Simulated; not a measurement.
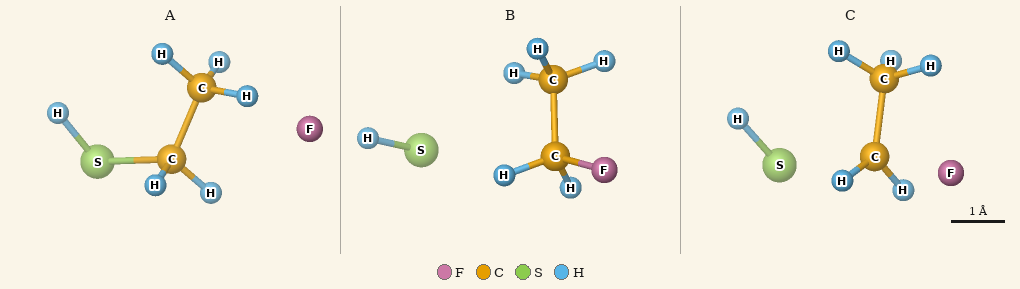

Three geometries of C$_{2}$H$_{6}$FS (charge −1): a saddle point and the two minima that it joins, in shuffled order. Style: ball-and-stick. Shown at a tilt. Sticks join atoms that are closer than about 1.2 times the sum of their covalent radii (a little more with hydrogen).

Stationary points at PBE0-D4/def2-TZVPD, single-point energies with CCSD(T)/CBS, PBE-QIDH, B97M-V, RPA@PBE (def2-TZVPPD where no basis is named). The energies are electronic, without zero-point or thermal terms, and both ends are the minima reached downhill from the saddle, with any fragments still in contact. CCSD(T)/CBS stands for a frozen-core estimate: MP2 correlation extrapolated from def2-TZVPPD and def2-QZVPPD, CCSD(T) minus MP2 from the smaller set.

Identify the saddle point and describe the reaction.

Answer. Frame C is the saddle point. Counted by bonded pieces, B holds C₂H₅F + SH and A holds C₂H₆S + F. From B over the saddle to A, a bond forms: C–S (3.69 → 2.36 → 1.83 Å). A bond breaks: C–F (1.41 → 1.94 → 3.37 Å). The saddle has one imaginary mode, 491i cm⁻¹. With CCSD(T)/CBS the barrier is 27.0 kcal/mol from B and 18.5 kcal/mol from A, and A lies 8.5 kcal/mol above B.

```csv
level,barrier from B (kcal/mol),barrier from A (kcal/mol),A less B (kcal/mol)
CCSD(T)/CBS,27.0,18.5,8.5
PBE-QIDH,28.5,20.2,8.3
B97M-V,24.8,14.8,10.0
RPA@PBE,24.1,15.8,8.3
```

Against CCSD(T)/CBS, PBE-QIDH comes closest on the barrier from B (+1.5 kcal/mol) and RPA@PBE misses most (−2.9 kcal/mol).

Limits of the set-up: the start holds two separate molecules, 2.8 Å apart at their closest, whose relative position is a soft coordinate.

Time and hardware: 12 of the runs behind this (inputs of 10 atoms) took 6 s to 2.3 min of wall time each (median 8 s), on 4 threads of Arm Neoverse V1. Among them: B97M-V/def2-TZVPPD (3 runs), 9 to 9.5 s each; PBE0-D4/def2-TZVPD vibrational analysis (3 runs), 2.2 to 2.3 min each. Launch command: `dft run in.yaml --threads 4 --pin off --events-out ev --progress --plain --max-ram 9574MiB`. Each time covers all that its run computed. The hosts were shared with other jobs. The program was a development build.
